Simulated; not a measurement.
## Run report: Ti$_{7}$Al, geometry relaxation (part 1 of 2)

- system: Ti$_{7}$Al (16 atoms in the cell)
- method: DFT PBE, scalar-relativistic, plane waves, PAW, no spin polarisation

The structure was built on a prototype by a generator; it need not be a known phase. It belongs to a series of runs on one base structure; here: elements placed on the hcp lattice with unlike neighbours, relaxed further on a centred mesh. Figures and captions count atoms from 1; the log counts them from 0 in places.

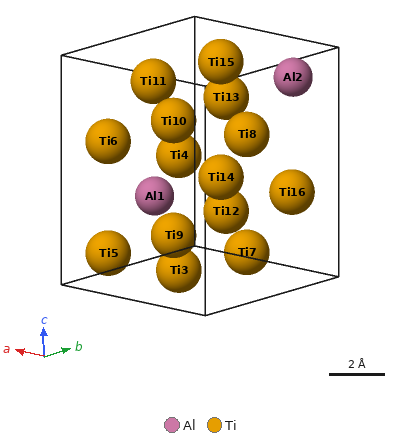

Figure 1. The input geometry (spheres-only view of the cell of the calculation, seen at an oblique angle; atoms are numbered from 1 in the order of the input). An atom can appear more than once, as a periodic image.

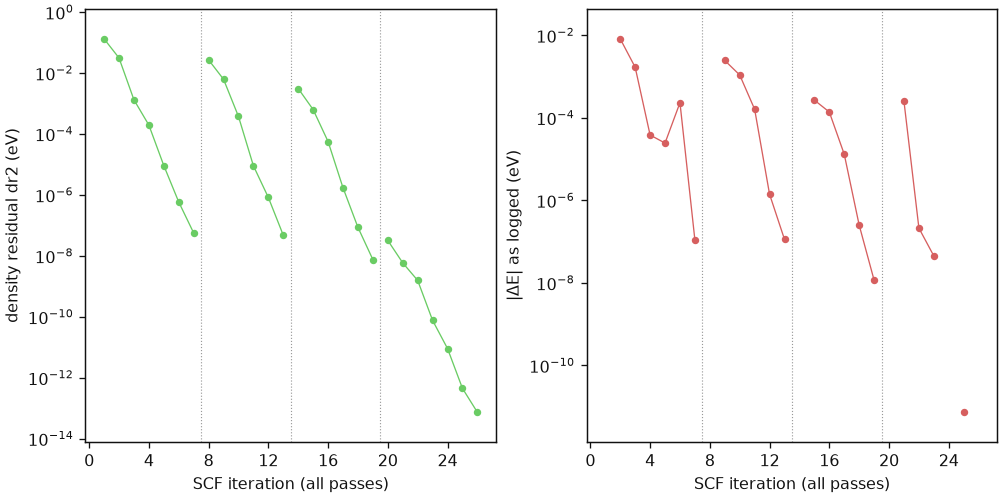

Figure 2. Convergence of the self-consistent field: density residual dr2 and size of the energy change against the SCF iteration. The dotted lines part the SCF passes of the relaxation: geometry steps, rejected trials and re-solves on a re-selected basis. The passes take 7, 6, 6 and 7 iterations.

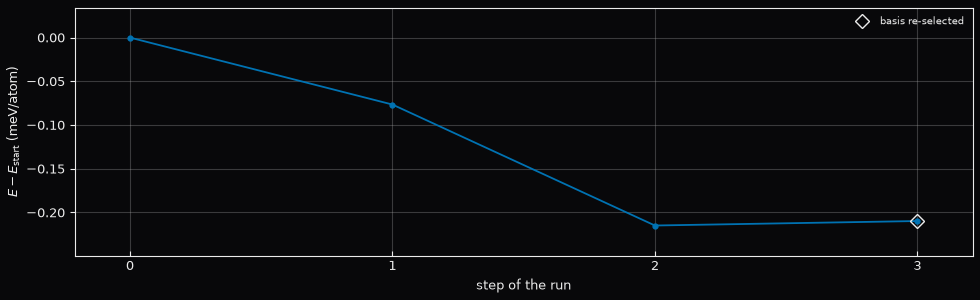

Figure 3. Progress of the relaxation, step by step (the first geometry is step 0 here and step 1 in the log). After 2 geometry steps the energy has fallen by 0.2 meV per atom. The largest force component goes from 0.073 to 0.0062 eV/Å. The pressure goes from −0.24 to −0.02 GPa. The largest move relative to the cell is that of Ti11, 0.013 Å. Largest moves by element: Ti 0.013 Å, Al 0.004 Å. A last SCF at the same geometry on a re-selected plane-wave basis shifts the energy by +0.0 meV per atom. (Atoms are counted from 1 in the order of the input.)

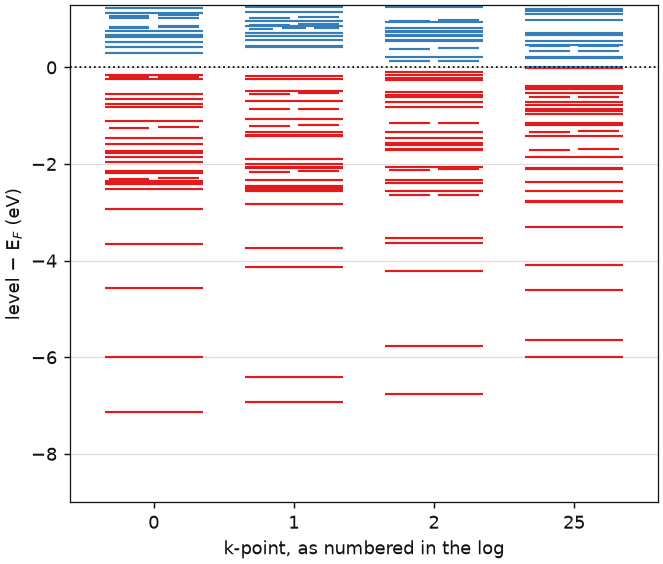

Figure 4. Kohn–Sham levels near the Fermi level (dotted) at the few k-points that the log prints; levels within 0.02 eV of each other stand side by side. The system is metallic on the full mesh.

The input that produced these results follows, with the program's output.

Input
```yaml
crystal:
  lattice:
    - [2.9183462648, -5.0633118644, 0.0010999534]
    - [2.9177762123, 5.0629827328, -0.0022474781]
    - [-0.0018360395, -0.0030922248, 9.2939660664]
  atoms:
    - { symbol: Al, position: [0.6643068407, 0.3368302872, 0.3752654661] }
    - { symbol: Al, position: [0.1645453067, 0.8371243881, 0.8752486734] }
    - { symbol: Ti, position: [0.3365708037, 0.1646065265, 0.1255065387] }
    - { symbol: Ti, position: [0.3363693617, 0.1648111852, 0.6255236182] }
    - { symbol: Ti, position: [0.8319988176, 0.1697373931, 0.1318230659] }
    - { symbol: Ti, position: [0.8316848372, 0.1692218769, 0.6186282768] }
    - { symbol: Ti, position: [0.3314878717, 0.6683372552, 0.1182921715] }
    - { symbol: Ti, position: [0.332041169, 0.6696556725, 0.6315408133] }
    - { symbol: Ti, position: [0.8364737022, 0.6644095579, 0.1251577752] }
    - { symbol: Ti, position: [0.8370776673, 0.6655837534, 0.6251786341] }
    - { symbol: Ti, position: [0.6685613153, 0.3327834389, 0.8749756973] }
    - { symbol: Ti, position: [0.1707185219, 0.3406094344, 0.3749508762] }
    - { symbol: Ti, position: [0.160027625, 0.3304835582, 0.8747136544] }
    - { symbol: Ti, position: [0.6600577697, 0.830226092, 0.3742521445] }
    - { symbol: Ti, position: [0.6712987568, 0.84122244, 0.8743968347] }
    - { symbol: Ti, position: [0.1687432343, 0.8323185544, 0.3749129914] }
  symmetry: { detect: false }
basis:
  ecutwfc: 420
kpoints:
  mp_grid: { grid: [4, 4, 3] }
hamiltonian:
  xc: pbe
scf:
  occupations: { method: gaussian, width: 0.1 }
  lower_state_search: "off"
output:
  forces: true
  stress: true
  eigenvalues: true
relax:
  adjacent_minimum: "off"
  f_tol: 0.04
  max_steps: 25
  cell: { stress_tol: 0.3 }
```

Launched with:
```bash
dft run input.yaml --threads 4 --pin off --max-ram 9216MiB --backend cpu --events-out ev --progress --plain --runs-dir out
```

The program's output
```
Engine: dft, x86_64-unknown-linux-gnu
Pseudopotentials: kind: paw
Pseudopotential: Al, paw, valence charge 3, recommended cutoff 420 eV (normal), Al.paw
Pseudopotential: Ti, paw, valence charge 12, recommended cutoff 420 eV (normal), Ti.paw
Functional definition: PBE
  parameter kappa = 0.804
  parameter beta = 0.06672455060314922
  exchange = pbe_x(kappa = kappa, mu = beta*pi^2/3)
  correlation = pbe_c(beta = beta)
Crystal: 16 atoms, lattice volume = 274.629 Å³
Basis set: ecut = 420 eV, 5361 PW (Γ), exchange–correlation on 80×80×128 points (8 copies of the dense FFT grid, shifted against one another)
Bands: 105, of which v1, the nominal top of the filled ones, is band 87 counted from 1 (86 counted from 0)
Symmetry: 1 space group operations
k-points: 26 of 48 (time reversal used)
Non-local potential: Al, projectors of the file, l = 0: 2, l = 1: 2, l = 2: 1
Non-local potential: Ti, projectors of the file, l = 0: 3, l = 1: 2, l = 2: 3, l = 3: 1
PAW form: soft (Blöchl's): semilocal exchange-correlation on the pseudo side does not see the compensation charge
PAW one-centre angular grid: Al, 110 points (default); XC on 64 Gauss nodes
PAW one-centre angular grid: Ti, 590 points (default); XC on 64 Gauss nodes
Initial density: superposition of atomic densities (neutral atoms: chi_scale 0, normalization atom), corrected by the library's trained network
Initial wavefunctions: pseudopotential atomic-orbital guess
Functional: x = pbe(κ = 0.804, μ = 0.2195149727645171), c = pbe(β = 0.06672455060314922)
SCF iter   1: F=—  HF=-36072.151205 eV  |F-HF|=—  |Δ(HF+E_count)|=         —  Δρ=5.75e-3  dr2=1.32e-1  ethr=1.77e-3  ⟨swp⟩=6.8  Hψ=11223  notcnv=0
preconditioner: auto → Kerker (q_TF=auto, 2.528 Å⁻¹)  [metal: Δε(μ)=0.013 eV  Ē_g=2.617 eV  σ=0.100 eV  W_gap=0.07  n_scr=72 (ndim 8)  ℏωp=17.6 eV  f_vac=0.000  D(μ)=12.60/eV (n_scr^D=110)]
SCF iter   2: F=—  HF=-36072.143013 eV  |F-HF|=—  |Δ(HF+E_count)|=   8.19e-3  Δρ=3.03e-3  dr2=3.12e-2  ethr=7.61e-5  ⟨swp⟩=1.4  Hψ=3157  notcnv=0
SCF iter   3: F=—  HF=-36072.141331 eV  |F-HF|=—  |Δ(HF+E_count)|=   1.68e-3  Δρ=6.44e-4  dr2=1.32e-3  ethr=1.79e-5  ⟨swp⟩=2.0  Hψ=3294  notcnv=0
SCF iter   4: F=—  HF=-36072.141293 eV  |F-HF|=—  |Δ(HF+E_count)|=   3.82e-5  Δρ=2.30e-4  dr2=1.95e-4  ethr=7.60e-7  ⟨swp⟩=2.0  Hψ=3388  notcnv=0
SCF iter   5: F=—  HF=-36072.141269 eV  |F-HF|=—  |Δ(HF+E_count)|=   2.44e-5  Δρ=4.89e-5  dr2=9.15e-6  ethr=1.12e-7  ⟨swp⟩=2.2  Hψ=3605  notcnv=0
SCF iter   6: F=—  HF=-36072.141501 eV  |F-HF|=—  |Δ(HF+E_count)|=   2.32e-4  Δρ=1.37e-5  dr2=5.84e-7  ethr=5.26e-9  ⟨swp⟩=2.0  Hψ=3411  notcnv=0  defer=1
SCF iter   7: F=-36072.141501 eV  HF=-36072.141501 eV  |F-HF|=4.27e-8  |Δ(HF+E_count)|=   1.09e-7  Δρ=3.84e-6  dr2=5.61e-8  ethr=5.75e-11  ⟨swp⟩=9.5  Hψ=10277  notcnv=0
SCF 1 converged in 7 iterations: F = -36072.141501 eV  dr2 = 5.61e-8
  greatest PAW one-centre occupation: 0.999 electrons in one spin orbital (limit 2), on the Ti atom at site 5 (counted from 0), in its partial waves of l = 0
relax step   1: F+E_penalty+E_count = -36072.14150103 eV  Δ(F+E_penalty+E_count) = +0.000e0 eV  max|allowed force component| = 7.327e-2 eV/Å  Δτ_max = 0.0000 Å  P = -0.240 GPa  Ω = 274.629 Å³  (7 SCF iters, dr2 threshold 1.00e-7 eV, accepted)
Crystal: 16 atoms, lattice volume = 273.274 Å³
Basis set: ecut = 420 eV, 5347 PW (Γ), exchange–correlation on 80×80×128 points (8 copies of the dense FFT grid, shifted against one another)
Initial density: handed on by an earlier stage of this run
Initial wavefunctions: those handed on with the density
iter 1 solved again at ethr=1.45e-5 eV; its pass at ethr=3.10e-3 eV (dr2=2.53e-2 eV) is discarded
SCF iter   1: F=—  HF=-36072.146112 eV  |F-HF|=—  |Δ(HF+E_count)|=         —  Δρ=1.91e-3  dr2=2.69e-2  ethr=1.45e-5  ⟨swp⟩=2.4  Hψ=11725  notcnv=0
preconditioner: auto → Kerker (q_TF=auto, 2.531 Å⁻¹)  [metal: Δε(μ)=0.018 eV  Ē_g=2.617 eV  σ=0.100 eV  W_gap=0.10  n_scr=72 (ndim 8)  ℏωp=17.7 eV  f_vac=0.000  D(μ)=12.45/eV (n_scr^D=110)]
SCF iter   2: F=—  HF=-36072.143660 eV  |F-HF|=—  |Δ(HF+E_count)|=   2.45e-3  Δρ=8.37e-4  dr2=6.22e-3  ethr=1.45e-5  ⟨swp⟩=1.0  Hψ=2731  notcnv=0
SCF iter   3: F=—  HF=-36072.142566 eV  |F-HF|=—  |Δ(HF+E_count)|=   1.09e-3  Δρ=2.00e-4  dr2=3.75e-4  ethr=3.57e-6  ⟨swp⟩=2.0  Hψ=3423  notcnv=0
SCF iter   4: F=—  HF=-36072.142728 eV  |F-HF|=—  |Δ(HF+E_count)|=   1.61e-4  Δρ=4.67e-5  dr2=9.00e-6  ethr=2.16e-7  ⟨swp⟩=2.0  Hψ=3531  notcnv=0
SCF iter   5: F=—  HF=-36072.142726 eV  |F-HF|=—  |Δ(HF+E_count)|=   1.40e-6  Δρ=1.38e-5  dr2=8.23e-7  ethr=5.17e-9  ⟨swp⟩=2.0  Hψ=3532  notcnv=0
SCF iter   6: F=-36072.142726 eV  HF=-36072.142726 eV  |F-HF|=3.19e-8  |Δ(HF+E_count)|=   1.13e-7  Δρ=3.65e-6  dr2=4.74e-8  ethr=3.59e-10  ⟨swp⟩=6.5  Hψ=9844  notcnv=0
SCF 2 converged in 6 iterations: F = -36072.142726 eV  dr2 = 4.74e-8
relax step   2: F+E_penalty+E_count = -36072.14272600 eV  Δ(F+E_penalty+E_count) = -1.225e-3 eV  max|allowed force component| = 6.650e-2 eV/Å  Δτ_max = 0.0210 Å  P = +0.312 GPa  Ω = 273.274 Å³  energy of the carried Pulay correction = +1.829e-4 eV  (6 SCF iters, dr2 threshold 6.24e-7 eV, accepted)
Crystal: 16 atoms, lattice volume = 274.068 Å³
iter 1 solved again at ethr=1.69e-6 eV; its pass at ethr=3.10e-3 eV (dr2=2.94e-3 eV) is discarded
SCF iter   1: F=—  HF=-36072.145083 eV  |F-HF|=—  |Δ(HF+E_count)|=         —  Δρ=6.79e-4  dr2=3.09e-3  ethr=1.69e-6  ⟨swp⟩=2.9  Hψ=12264  notcnv=0
preconditioner: auto → Kerker (q_TF=auto, 2.529 Å⁻¹)  [metal: Δε(μ)=0.017 eV  Ē_g=2.609 eV  σ=0.100 eV  W_gap=0.09  n_scr=72 (ndim 8)  ℏωp=17.7 eV  f_vac=0.000  D(μ)=12.62/eV (n_scr^D=110)]
SCF iter   2: F=—  HF=-36072.144815 eV  |F-HF|=—  |Δ(HF+E_count)|=   2.68e-4  Δρ=2.84e-4  dr2=6.29e-4  ethr=1.69e-6  ⟨swp⟩=1.1  Hψ=2733  notcnv=0
SCF iter   3: F=—  HF=-36072.144953 eV  |F-HF|=—  |Δ(HF+E_count)|=   1.38e-4  Δρ=7.96e-5  dr2=5.62e-5  ethr=3.61e-7  ⟨swp⟩=2.0  Hψ=3340  notcnv=0
SCF iter   4: F=—  HF=-36072.144940 eV  |F-HF|=—  |Δ(HF+E_count)|=   1.31e-5  Δρ=2.07e-5  dr2=1.71e-6  ethr=3.23e-8  ⟨swp⟩=2.0  Hψ=3521  notcnv=0
iter 5 did not close the SCF: its close was put off for the readings that it lacked (scf_convergence_deferred on its scf_iter line)
SCF iter   5: F=-36072.144939 eV  HF=-36072.144939 eV  |F-HF|=5.37e-8  |Δ(HF+E_count)|=   2.51e-7  Δρ=4.92e-6  dr2=8.59e-8  ethr=9.81e-10  ⟨swp⟩=2.0  Hψ=3489  notcnv=0
SCF iter   6: F=-36072.144939 eV  HF=-36072.144939 eV  |F-HF|=5.62e-9  |Δ(HF+E_count)|=   1.16e-8  Δρ=1.46e-6  dr2=7.51e-9  ethr=4.93e-11  ⟨swp⟩=2.7  Hψ=8240  notcnv=0
SCF 3 converged in 6 iterations: F = -36072.144939 eV  dr2 = 7.51e-9
relax step   3: F+E_penalty+E_count = -36072.14493935 eV  Δ(F+E_penalty+E_count) = -2.213e-3 eV  max|allowed force component| = 6.224e-3 eV/Å  Δτ_max = 0.0083 Å  P = -0.016 GPa  Ω = 274.068 Å³  energy of the carried Pulay correction = +7.560e-5 eV  (6 SCF iters, dr2 threshold 9.79e-7 eV, accepted)
Initial wavefunctions: pseudopotential atomic-orbital guess (no wavefunctions were taken with the density)
iter 1 solved again at ethr=5.66e-7 eV; its pass at ethr=3.10e-3 eV (dr2=9.85e-4 eV) is discarded
SCF iter   1: F=—  HF=-36072.144606 eV  |F-HF|=—  |Δ(HF+E_count)|=         —  Δρ=1.31e-5  dr2=3.20e-8  ethr=5.66e-7  ⟨swp⟩=3.3  Hψ=16814  notcnv=0
eigensolver tolerance schedule: the retry pair's looser diagonalisation over-reported the residual by 30757.73 of it (diagonalisation noise at an unbounded share of the residual, at the tolerance the schedule requests for it); recorded, not acted on — ethr = c·dr2/N_el stays at c = 1.0e-1
preconditioner: auto → Kerker (q_TF=auto, 2.529 Å⁻¹)  [metal: Δε(μ)=0.017 eV  Ē_g=2.610 eV  σ=0.100 eV  W_gap=0.10  n_scr=72 (ndim 8)  ℏωp=17.7 eV  f_vac=0.000  D(μ)=12.63/eV (n_scr^D=110)]
SCF iter   2: F=—  HF=-36072.144856 eV  |F-HF|=—  |Δ(HF+E_count)|=   2.50e-4  Δρ=6.57e-6  dr2=5.87e-9  ethr=1.84e-11  ⟨swp⟩=3.0  Hψ=5847  notcnv=0
iter 3 did not close the SCF: its close was put off for the readings that it lacked (scf_convergence_deferred on its scf_iter line)
SCF iter   3: F=-36072.144857 eV  HF=-36072.144856 eV  |F-HF|=4.46e-8  |Δ(HF+E_count)|=   2.12e-7  Δρ=2.78e-6  dr2=1.56e-9  ethr=3.38e-12  ⟨swp⟩=1.0  Hψ=2730  notcnv=0
iter 4 did not close the SCF: its close was put off for the readings that it lacked (scf_convergence_deferred on its scf_iter line)
SCF iter   4: F=-36072.144857 eV  HF=-36072.144857 eV  |F-HF|=1.46e-11  |Δ(HF+E_count)|=   4.48e-8  Δρ=1.59e-7  dr2=7.57e-11  ethr=1.00e-12  ⟨swp⟩=2.0  Hψ=3484  notcnv=0
iter 5 did not close the SCF: its close was put off for the readings that it lacked (scf_convergence_deferred on its scf_iter line)
SCF iter   5: F=-36072.144857 eV  HF=-36072.144857 eV  |F-HF|=7.28e-12  |Δ(HF+E_count)|=    0.00e0  Δρ=6.22e-8  dr2=9.03e-12  ethr=1.00e-12  ⟨swp⟩=1.0  Hψ=2730  notcnv=0
iter 6 did not close the SCF: its close was put off for the readings that it lacked (scf_convergence_deferred on its scf_iter line)
SCF iter   6: F=-36072.144857 eV  HF=-36072.144857 eV  |F-HF|=0.00e0  |Δ(HF+E_count)|=  7.28e-12  Δρ=1.16e-8  dr2=4.45e-13  ethr=1.00e-12  ⟨swp⟩=1.0  Hψ=2730  notcnv=0
SCF iter   7: F=-36072.144857 eV  HF=-36072.144857 eV  |F-HF|=0.00e0  |Δ(HF+E_count)|=    0.00e0  Δρ=5.56e-9  dr2=7.31e-14  ethr=1.00e-12  ⟨swp⟩=1.6  Hψ=5729  notcnv=0
SCF 4 converged in 7 iterations: F = -36072.144857 eV  dr2 = 7.31e-14
relax step   4: F+E_penalty+E_count = -36072.14485652 eV  Δ(F+E_penalty+E_count) = +8.282e-5 eV  max|allowed force component| = 6.220e-3 eV/Å  Δτ_max = 0.0000 Å  P = -0.016 GPa  Ω = 274.068 Å³  stress off target by 2.69e-2 GPa  SCF on the basis re-selected at this cell (its energy is not comparable with the rows above)  (7 SCF iters)
basis re-selected at this cell: Δ(F+E_penalty+E_count) = +8.282e-5 eV, ΔP = +0.000 GPa vs the last step (what re-selecting the basis moved, of the pressure what is left beyond the Pulay correction that the steps carried, after the strain that the cell walked since its last selection, with what the two solves' SCF thresholds leave and, on support functions, any second-order correction that the steps lacked; it is no measure of the basis error at this ecutwfc). This SCF's stress stands 2.69e-2 GPa from its target on what of the cell is left free (relax.cell.stress_tol is 3.00e-1 GPa) and its largest allowed force component is 6.22e-3 eV/Å (relax.f_tol is 4.00e-2 eV/Å): within both
SCF converged after 7 iterations
Free energy (F): -36072.144857 eV
Harris-Foulkes:  -36072.144857 eV  (|F-HF|=0.00e0)
Internal energy: -36072.081727 eV  (E = F + TS)
E sigma→0 (E₀):  -36072.113292 eV
Entropy (-TS):   -0.063129 eV (-3.946 meV/atom)
Fermi energy:    12.677219 eV
```

The PBE cell relaxation behind this (16 atoms in its input) took 82 s of wall time on 4 threads of Intel Xeon Platinum 8375C (Ice Lake), with a peak memory of 1.3 GiB. The host was shared with other jobs. The program was a development build.
